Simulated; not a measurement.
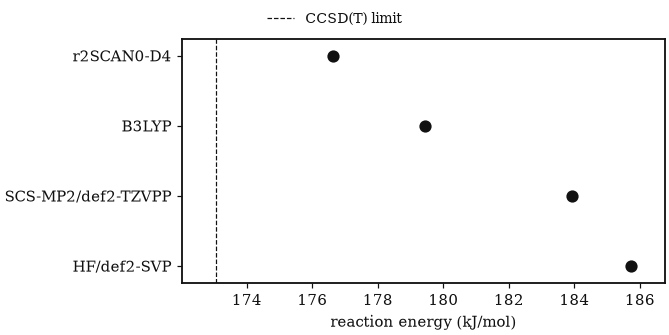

Electronic reaction energy of Si₂H₄OClF (F[SiH](Cl)O[SiH3]) + BH₃ (B) → BSi₂H₆OCl (B[SiH](Cl)O[SiH3]) + HF (F) (SMILES in brackets) at several levels (functionals in def2-TZVPP unless a basis is named), isolated molecules at PBE0-D4 triple-zeta geometries, minima by their frequencies, no zero-point or thermal terms. The line is frozen-core CCSD(T) at the basis limit (MP2 extrapolated from triple and quadruple zeta, plus CCSD(T) less MP2 in a smaller set). No dispersion term is added to B3LYP. The distance of SCS-MP2/def2-TZVPP and HF/def2-SVP to the limit includes basis error.

### What range do the values span, the line included?

From 173.0 kJ/mol (CCSD(T) limit) to 185.7 kJ/mol (HF/def2-SVP).

### Give the values.

| level | kJ/mol | less CCSD(T) limit |
| --- | --- | --- |
| r2SCAN0-D4 | 176.6 | 3.6 |
| B3LYP | 179.4 | 6.4 |
| SCS-MP2/def2-TZVPP | 183.9 | 10.9 |
| HF/def2-SVP | 185.7 | 12.7 |
| CCSD(T) limit | 173.0 | 0.0 |

Note: one conformer of each flexible molecule.
